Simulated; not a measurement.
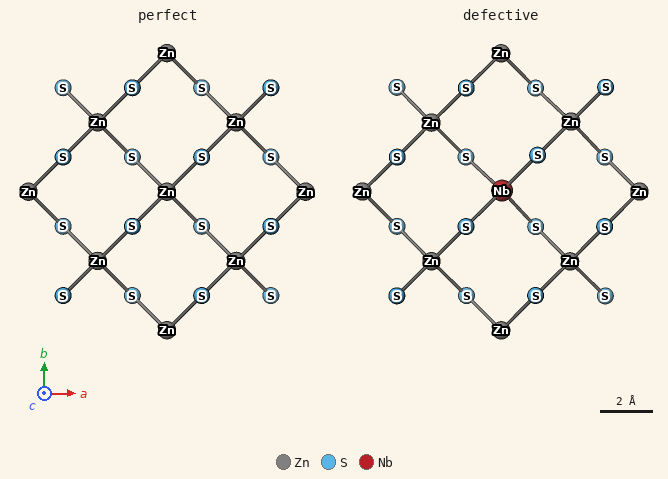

Left: perfect ZnS. Right: the same region with one point defect, after relaxing the atoms in a supercell of 64 sites. The picture is a ball-and-stick view of the atoms within 6.0 Å of one point, in a slice 3.4 Å thick across the line of sight, seen along the c axis.

Theory: DFT, PBEsol, PAW, plane waves. Set-up: plane-wave cutoff 420 eV; k-point mesh 1 × 1 × 1; mesh shifted by (0.25, 0.25, 0.25); no spin polarisation. Fermi-Dirac smearing of 0.01 eV. A uniform background neutralises the charged cell. The axes drawn are those of the host's conventional cell.

Which defect is it?

A zinc atom is replaced by niobium.

The charge state of the cell is −1.

What does the relaxation do around it?

In the host the Zn atom has 4 S at 2.32 Å; the Nb atom ends with 4 S at 2.36 to 2.38 Å. Of the host's atoms, a sulfur atom moves furthest from its site, by 0.13 Å. The Nb atom itself moves 0.07 Å from where it was put.

Limits of the set-up: the cell is charged, on a uniform background, and energies carry no finite-size correction.

Timing: the PBEsol relaxation behind this (64 atoms in its input) needed 3.4 s of wall time on one NVIDIA GB200 GPU, with 8 threads of Arm Neoverse V2. The machine was shared with other jobs. The program was a development build.
